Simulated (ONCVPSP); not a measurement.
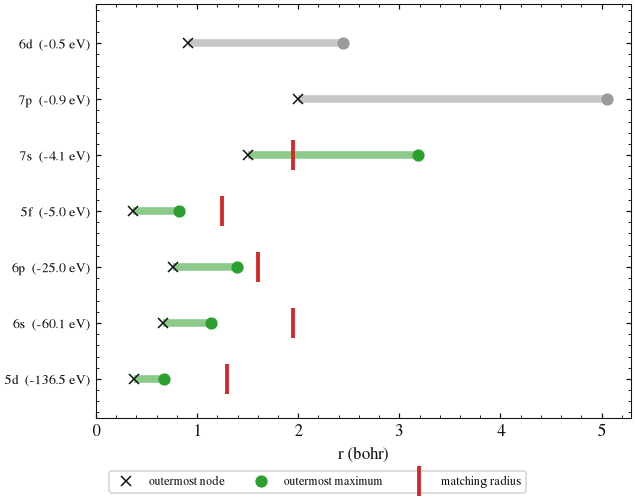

Fig. 1: Outer shells of the all-electron reference atom: each bar runs from the outermost node (or the nucleus) to the outermost maximum of u(r); the tick is the radius chosen for the pseudo-wave. Shells without a tick have no pseudo-wave of their own. Levels, nodes and maxima are from ld1.x, scalar-relativistic.

- Radii against the shells: 5d: 1.30 bohr, outside the maximum; 6s: 1.95 bohr, outside the maximum; 6p: 1.60 bohr, outside the maximum; 5f: 1.25 bohr, outside the maximum; 7s: 1.95 bohr, between node and maximum.

## Fm: pseudopotential generation

Fermium (Fm, Z = 100), core [Xe] 4f14, reference valence 5d10 5f12 6s2 6p6 7s2, valence charge 32. Computed at this level: ONCV potential, PW91, scalar-relativistic, made with ONCVPSP 4.0.1.

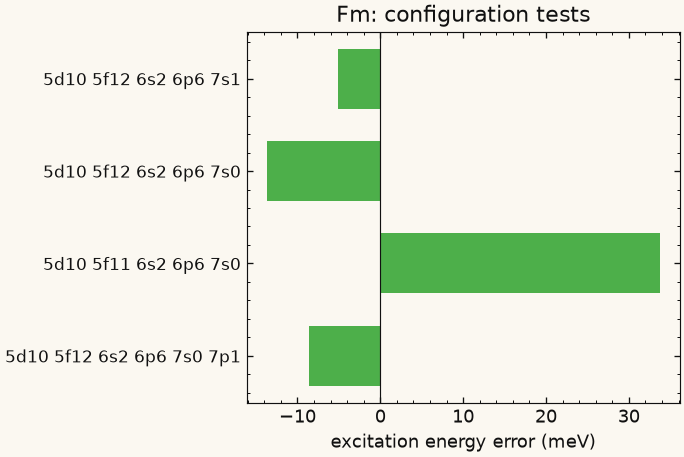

Fig. 2: Errors, all-electron minus pseudo, of the energies of valence configurations relative to the unpolarised reference 5d10 5f12 6s2 6p6 7s2.

- Worst configuration: 5d10 5f11 6s2 6p6 7s0 (charge +3): the error is +34 meV on an all-electron energy of +46.70 eV relative to the reference, or 0.072 %.
- Errors in meV: 5d10 5f12 6s2 6p6 7s1: -5.1; 5d10 5f12 6s2 6p6 7s0: -14; 5d10 5f11 6s2 6p6 7s0: +34; 5d10 5f12 6s2 6p6 7s0 7p1: -8.7. The potential isn't sound: its ghost test gives GHOST(-) flagged for s at -394.1 eV, p at -72.0 eV; no localised positive-energy state flagged.

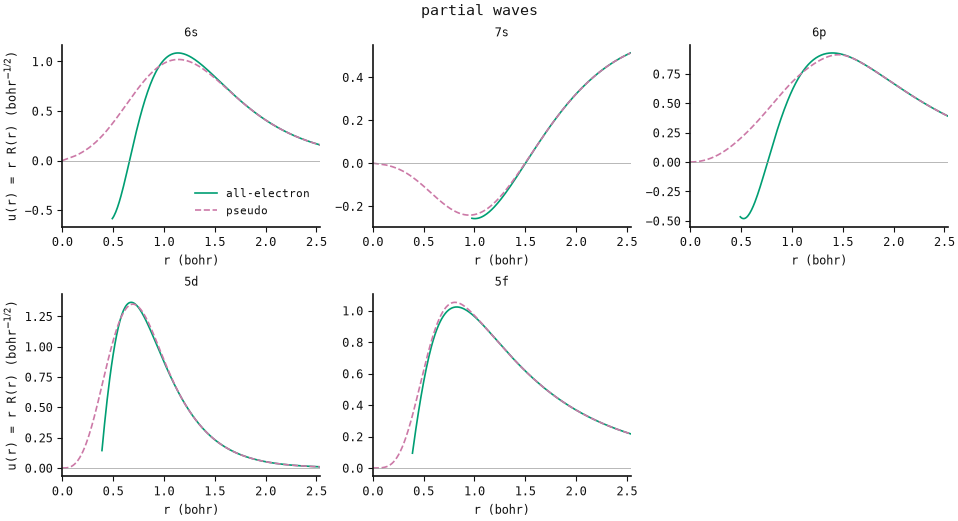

Fig. 3: Pseudo-waves (dashed) against the all-electron radial functions (solid). The innermost oscillations of some all-electron curves aren't drawn. Reference configuration 5d10 5f12 6s2 6p6 7s2.

- Matching radii: 6s at 1.95 bohr; 7s at 1.95 bohr; 6p at 1.60 bohr; 5d at 1.30 bohr; 5f at 1.25 bohr. The curves merge smoothly, so the plot gives these only roughly.
- Nodes of the pseudo-waves: 6s has no node; 7s has a node at about 1.5 bohr; 6p has no node; 5d has no node; 5f has no node. A node in 7s is expected, since a lower shell of the same l is also in the valence and the two must stay orthogonal.

These pictures come from the run below.

### Input file
```
# ATOM AND REFERENCE CONFIGURATION
# atsym  z   nc   nv     iexc    psfile
  Fm 100.00   12    5  -109134      upf
#
#   n    l    f
    1    0    2.00
    2    0    2.00
    2    1    6.00
    3    0    2.00
    3    1    6.00
    3    2   10.00
    4    0    2.00
    4    1    6.00
    4    2   10.00
    4    3   14.00
    5    0    2.00
    5    1    6.00
    5    2   10.00
    5    3   12.00
    6    0    2.00
    6    1    6.00
    7    0    2.00
#
# PSEUDOPOTENTIAL AND OPTIMIZATION
# lmax
    3
#
#   l,   rc,      ep,       ncon, nbas, qcut
    0    1.95    0.00    4    7    7.30
    1    1.60    0.00    3    8    5.00
    2    1.30    0.00    4    9   11.20
    3    1.25    0.00    4    9   14.10
#
# LOCAL POTENTIAL
# lloc, lpopt,  rc(5),   dvloc0
    4    1    0.85    2.00
#
# VANDERBILT-KLEINMAN-BYLANDER PROJECTORs
# l, nproj, debl
    0    2    0.40
    1    2    1.30
    2    2    1.90
    3    2    0.70
#
# MODEL CORE CHARGE
# icmod, fcfact, rcfact
    0    0.00    0.00
#
# LOG DERIVATIVE ANALYSIS
# epsh1, epsh2, depsh
   -7.00    5.00    0.04
#
# OUTPUT GRID
# rlmax, drl
    6.00    0.01
#
# TEST CONFIGURATIONS
# ncnf
    4
# nvcnf
#   n    l    f
    5
    5    2   10.00
    5    3   12.00
    6    0    2.00
    6    1    6.00
    7    0    1.00
#
    5
    5    2   10.00
    5    3   12.00
    6    0    2.00
    6    1    6.00
    7    0    0.00
#
    5
    5    2   10.00
    5    3   11.00
    6    0    2.00
    6    1    6.00
    7    0    0.00
#
    6
    5    2   10.00
    5    3   12.00
    6    0    2.00
    6    1    6.00
    7    0    0.00
    7    1    1.00
#
```

Command:
```bash
oncvpsp.x < Fm.dat > Fm.out
```

### The program's output (extracts)
```
ONCVPSP  (Optimized Norm-Conservinng Vanderbilt PSeudopotential)
scalar-relativistic version 4.0.1

#   n    l    f        energy (Ha)
    1    0    2.00    -5.2552803E+03
    2    0    2.00    -1.0154142E+03
    2    1    6.00    -8.1385130E+02
    3    0    2.00    -2.6294534E+02
    3    1    6.00    -2.0813004E+02
    3    2   10.00    -1.6708019E+02
    4    0    2.00    -7.0085057E+01
    4    1    6.00    -5.2273347E+01
    4    2   10.00    -3.6634456E+01
    4    3   14.00    -2.0817589E+01
    5    0    2.00    -1.6073960E+01
    5    1    6.00    -1.0369811E+01
    5    2   10.00    -5.0178002E+00
    5    3   12.00    -1.8425865E-01
    6    0    2.00    -2.2097855E+00
    6    1    6.00    -9.1708886E-01
    7    0    2.00    -1.5038453E-01

Reference configufation results
  iterations    40
  all-electron total energy (Ha)   -3.47362089D+04

Begin loop to  construct optimized pseudo wave functions
and semi-local pseudopoentials for all angular momenta

Calculating optimized projector #   1

 for l=   0

    Fraction of norm inside rc  0.945840
    Optimizing pswf for qcut=   7.31 a_B^-1,  ecut=  26.69 Ha
    Residual kinetic energy error=  2.62D-07 Ha

    Energy error per electron        Cutoff
         Ha          eV             Ha
         0.01000     0.27211       13.21
         0.00100     0.02721       17.07
         0.00010     0.00272       20.09
         0.00001     0.00027       22.59

Calculating optimized projector #   2

 for l=   0

    Fraction of norm inside rc  0.049448
    Optimizing pswf for qcut=   7.31 a_B^-1,  ecut=  26.69 Ha
    Residual kinetic energy error=  1.14D-07 Ha

    Energy error per electron        Cutoff
         Ha          eV             Ha
         0.01000     0.27211       10.16
         0.00100     0.02721       15.29
         0.00010     0.00272       18.99
         0.00001     0.00027       22.10

   Wellstate for l =  1  n =  7
     eigenvalue =   0.3829
     asymptotic potential =   0.8829
     half-point radius =  4.0008

Calculating optimized projector #   1

 for l=   1

    Fraction of norm inside rc  0.547779
    Optimizing pswf for qcut=   5.00 a_B^-1,  ecut=  12.48 Ha
    Residual kinetic energy error=  2.76D-03 Ha

    Energy error per electron        Cutoff
         Ha          eV             Ha
         0.01000     0.27211        8.90
         0.00100     0.02721       30.83
         0.00010     0.00272       91.22

Calculating optimized projector #   2

 for l=   1

    Fraction of norm inside rc  0.098902
    Optimizing pswf for qcut=   5.00 a_B^-1,  ecut=  12.48 Ha
    Residual kinetic energy error=  1.33D-03 Ha

    Energy error per electron        Cutoff
         Ha          eV             Ha
         0.01000     0.27211        5.16
         0.00100     0.02721       13.21
         0.00010     0.00272       40.26
         0.00001     0.00027      120.28

WARNING wellstate: negative energy specified for n= 6 l=  2
WARNING scattering state with energy  0.25000000
WARNING will be used for the first projector

   Wellstate for l =  2  n =  6
     eigenvalue =   0.2500
     asymptotic potential =   0.7500
     half-point radius =  2.7398

Calculating optimized projector #   1

 for l=   2

    Fraction of norm inside rc  0.971614
    Optimizing pswf for qcut=  11.20 a_B^-1,  ecut=  62.70 Ha
    Residual kinetic energy error=  2.00D-05 Ha

    Energy error per electron        Cutoff
         Ha          eV             Ha
         0.01000     0.27211       45.45
         0.00100     0.02721       52.50
         0.00010     0.00272       58.46
         0.00001     0.00027       79.44

Calculating optimized projector #   2

 for l=   2

    Fraction of norm inside rc  0.088531
    Optimizing pswf for qcut=  11.20 a_B^-1,  ecut=  62.70 Ha
    Residual kinetic energy error=  1.30D-05 Ha

    Energy error per electron        Cutoff
         Ha          eV             Ha
         0.01000     0.27211       40.50
         0.00100     0.02721       49.87
         0.00010     0.00272       57.12
         0.00001     0.00027       64.48

   Wellstate for l =  3  n =  6
     eigenvalue =   0.5157
     asymptotic potential =   1.0157
     half-point radius =  6.0199

Calculating optimized projector #   1

 for l=   3

    Fraction of norm inside rc  0.687974
    Optimizing pswf for qcut=  14.09 a_B^-1,  ecut=  99.21 Ha
    Residual kinetic energy error=  9.39D-07 Ha

    Energy error per electron        Cutoff
         Ha          eV             Ha
         0.01000     0.27211       62.42
         0.00100     0.02721       74.27
         0.00010     0.00272       83.70
         0.00001     0.00027       91.18

Calculating optimized projector #   2

 for l=   3

    Fraction of norm inside rc  0.027945
    Optimizing pswf for qcut=  14.09 a_B^-1,  ecut=  99.21 Ha
    Residual kinetic energy error=  4.29D-08 Ha

    Energy error per electron        Cutoff
         Ha          eV             Ha
         0.01000     0.27211       43.70
         0.00100     0.02721       59.71
         0.00010     0.00272       72.55
         0.00001     0.00027       82.57

Construct Vanderbilt / Kleinmman-Bylander projectors

B matrix Hermiticity error, ll=   0
   1   2    2.3739E-04

  Orthonormal projector coefficients  1.8134E+01  1.8978E+00

B matrix Hermiticity error, ll=   1
   1   2    1.7128E-04

  Orthonormal projector coefficients  1.5857E+01  2.1534E+00

B matrix Hermiticity error, ll=   2
   1   2    1.6048E-03

  Orthonormal projector coefficients  5.7167E+00 -2.6539E+00

B matrix Hermiticity error, ll=   3
   1   2    8.7110E-05

  Orthonormal projector coefficients -3.6822E+00 -1.1703E+00

Pseudoatom total energy -444.681867

Diagnostic tests using Vanderbilt-Kleinman-Bylander pseudopotentials
  1 or more projectors used as specified by nproj input data

   l    rcore       rmatch      e in        delta e   norm test  slope test

   0   1.9607512   2.0202839  -2.2097855   0.0000025   1.0002054   1.0001982
   0   1.9607512   2.0202839  -0.1503845   0.0000023   1.0000360   1.0000290

   1   1.6094931   1.6583608  -0.9170889   0.0001849   1.0001659   1.0005949
   1   1.6094931   1.6583608   0.3829112   0.0002301   1.0003724   1.0003724

   2   1.3054487   1.3450849  -5.0178002  -0.0001594   1.0005315   1.0005159
   2   1.3054487   1.3450849   0.2500000  -0.0001008   1.0004013   1.0004013

   3   1.2519124   1.2899232  -0.1842586  -0.0000765   1.0002920   1.0001803
   3   1.2519124   1.2899232   0.5157414  -0.0001767   1.0005609   1.0005609

 Testing for bound ghosts
   n   l    E NL Schr. Eq   E Basis Diag.   E Cutoff

       0                      -14.481471     49.56  WARNING - GHOST(-)
   1   0       -2.209783       -2.209746     49.56
   2   0       -0.150382       -0.105651     49.56

       1                       -2.645169    116.56  WARNING - GHOST(-)
   2   1       -0.916904       -0.916303    116.56

   3   2       -5.017960       -5.017958    261.95

   4   3       -0.184335       -0.179202    314.93

 Testing for highly-localized positive-energy ghosts
       l    <radius>/rc     E Basis Diag.   E Cutoff

Test configuration 0

   n   l     f        eae           eps        diff
   1   0  2.0000-5255.28033099
   2   0  2.0000-1015.41415956
   2   1  6.0000 -813.85130294
   3   0  2.0000 -262.94534205
   3   1  6.0000 -208.13003844
   3   2 10.0000 -167.08019103
   4   0  2.0000  -70.08505739
   4   1  6.0000  -52.27334695
   4   2 10.0000  -36.63445601
   4   3 14.0000  -20.81758890
   5   0  2.0000  -16.07396044
   5   1  6.0000  -10.36981080
   5   2 10.0000   -5.01780022   -5.01795964   -1.59D-04
   5   3 12.0000   -0.18425865   -0.18433516   -7.65D-05
   6   0  2.0000   -2.20978553   -2.20978299    2.54D-06
   6   1  6.0000   -0.91708886   -0.91690396    1.85D-04
   7   0  2.0000   -0.15038453   -0.15038218    2.34D-06

    Total energies and differences
      AE_ref= -3.47362089D+04  AE_tst= -3.47362089D+04  dif=  0.00D+00
      PS_ref= -4.44681867D+02  PS_tst= -4.44681867D+02  dif= -8.87D-12
      PSP excitation error=  8.87D-12

Test configuration 1

   n   l     f        eae           eps        diff
   1   0  2.0000-5255.53212634
   2   0  2.0000-1015.66504039
   2   1  6.0000 -814.10219025
   3   0  2.0000 -263.19543119
   3   1  6.0000 -208.38012030
   3   2 10.0000 -167.33029195
   4   0  2.0000  -70.33526361
   4   1  6.0000  -52.52357246
   4   2 10.0000  -36.88467359
   4   3 14.0000  -21.06772254
   5   0  2.0000  -16.32428110
   5   1  6.0000  -10.62033607
   5   2 10.0000   -5.26868110   -5.26901063   -3.30D-04
   5   3 12.0000   -0.43572331   -0.43588970   -1.66D-04
   6   0  2.0000   -2.46292279   -2.46284096    8.18D-05
   6   1  6.0000   -1.16959471   -1.16937092    2.24D-04
   7   0  1.0000   -0.35268101   -0.35267101    1.00D-05

    Total energies and differences
      AE_ref= -3.47362089D+04  AE_tst= -3.47359598D+04  dif=  2.49D-01
      PS_ref= -4.44681867D+02  PS_tst= -4.44432603D+02  dif=  2.49D-01
      PSP excitation error= -1.89D-04

Test configuration 2

   n   l     f        eae           eps        diff
   1   0  2.0000-5255.82423905
   2   0  2.0000-1015.95568295
   2   1  6.0000 -814.39283648
   3   0  2.0000 -263.48483927
   3   1  6.0000 -208.66951529
   3   2 10.0000 -167.61971652
   4   0  2.0000  -70.62483985
   4   1  6.0000  -52.81317300
   4   2 10.0000  -37.17425890
   4   3 14.0000  -21.35717936
   5   0  2.0000  -16.61397496
   5   1  6.0000  -10.91030876
   5   2 10.0000   -5.55912096   -5.55975971   -6.39D-04
   5   3 12.0000   -0.72635077   -0.72666853   -3.18D-04
   6   0  2.0000   -2.75589053   -2.75570529    1.85D-04
   6   1  6.0000   -1.45983558   -1.45953976    2.96D-04

    Total energies and differences
      AE_ref= -3.47362089D+04  AE_tst= -3.47354937D+04  dif=  7.15D-01
      PS_ref= -4.44681867D+02  PS_tst= -4.43966230D+02  dif=  7.16D-01
      PSP excitation error= -5.05D-04

Test configuration 3

   n   l     f        eae           eps        diff
   1   0  2.0000-5256.41625828
   2   0  2.0000-1016.55670389
   2   1  6.0000 -814.99351740
   3   0  2.0000 -264.09516142
   3   1  6.0000 -209.27987210
   3   2 10.0000 -168.22983503
   4   0  2.0000  -71.23369908
   4   1  6.0000  -53.42164699
   4   2 10.0000  -37.78273629
   4   3 14.0000  -21.96668052
   5   0  2.0000  -17.21983871
   5   1  6.0000  -11.51240106
   5   2 10.0000   -6.15376530   -6.15435495   -5.90D-04
   5   3 11.0000   -1.28320058   -1.28278611    4.14D-04
   6   0  2.0000   -3.29454096   -3.29604407   -1.50D-03
   6   1  6.0000   -1.95330946   -1.95296742    3.42D-04

    Total energies and differences
      AE_ref= -3.47362089D+04  AE_tst= -3.47344925D+04  dif=  1.72D+00
      PS_ref= -4.44681867D+02  PS_tst= -4.42966745D+02  dif=  1.72D+00
      PSP excitation error=  1.24D-03

Test configuration 4

   n   l     f        eae           eps        diff
   1   0  2.0000-5255.59886845
   2   0  2.0000-1015.73111214
   2   1  6.0000 -814.16823459
   3   0  2.0000 -263.26099529
   3   1  6.0000 -208.44567658
   3   2 10.0000 -167.39586376
   4   0  2.0000  -70.40099914
   4   1  6.0000  -52.58932448
   4   2 10.0000  -36.95042077
   4   3 14.0000  -21.13340522
   5   0  2.0000  -16.39018509
   5   1  6.0000  -10.68639457
   5   2 10.0000   -5.33500357   -5.33570271   -6.99D-04
   5   3 12.0000   -0.50237603   -0.50266766   -2.92D-04
   6   0  2.0000   -2.53120856   -2.53103214    1.76D-04
   6   1  6.0000   -1.23644239   -1.23612091    3.21D-04
   7   1  1.0000   -0.22342907   -0.22341511    1.40D-05

    Total energies and differences
      AE_ref= -3.47362089D+04  AE_tst= -3.47357933D+04  dif=  4.16D-01
      PS_ref= -4.44681867D+02  PS_tst= -4.44266013D+02  dif=  4.16D-01
      PSP excitation error= -3.18D-04
```

### Key numbers

- outcome: generated, with a ghost state
- cutoffs needed: 74 Ha and 91 Ha (the cutoffs at which the residual kinetic energy of the hardest occupied pseudo-wave falls to 1 and 0.1 mHa per electron)
- ghost test: GHOST(-) flagged for s at -394.1 eV, p at -72.0 eV; no localised positive-energy state flagged
- largest excitation error: +34 meV (all-electron minus pseudo) for 5d10 5f11 6s2 6p6 7s0, out of 4 test configurations
- range over which the phases arctan(r R′/R) at the test radius agree within 0.05 rad (a looser test near the poles than one of phase shifts): s: over the whole range computed; d: over the whole range computed; f: over the whole range computed; p: not judged, the stored energies step over a narrow level
- hardware: 1 CPU thread, shared host
- wall time: 6.1 s

### Remarks

The potential has a bound ghost state, so it can't be used as it stands. Warnings of the program, in the generation or the tests: wellstate: negative energy specified for n= 6 l= 2.
